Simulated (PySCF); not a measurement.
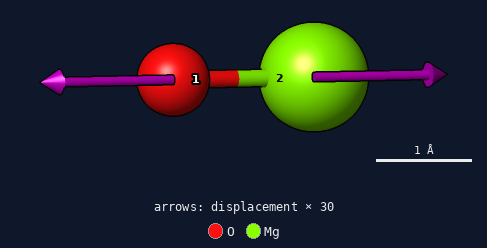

A relaxation of MgO. The starting structure is drawn; purple arrows show the displacements, magnified 30 times. The two geometries are superimposed by the best rigid fit.

The picture is a ball-and-stick view, seen at a tilt.

The start comes from GFN2-xTB.

Computed with PySCF, PBE0-D3(BJ)/def2-SVP geometry optimisation, gas phase. 

Q: What did the optimiser do to the structure, and how much energy did it gain?

A: The largest moves after the best rigid fit, 0.052 Å, are those of O1 and Mg2. By element the largest moves are O 0.052 Å, Mg 0.052 Å. Near-neighbour distances that change, for instance: O1–Mg2 1.643 → 1.748 Å. After 4 geometry steps the energy has fallen by 3.66 kcal/mol. Largest force component: 3.3 eV/Å at the start, 0.00072 eV/Å at the end. The run took of the order of 1.2 core-seconds on a shared host.
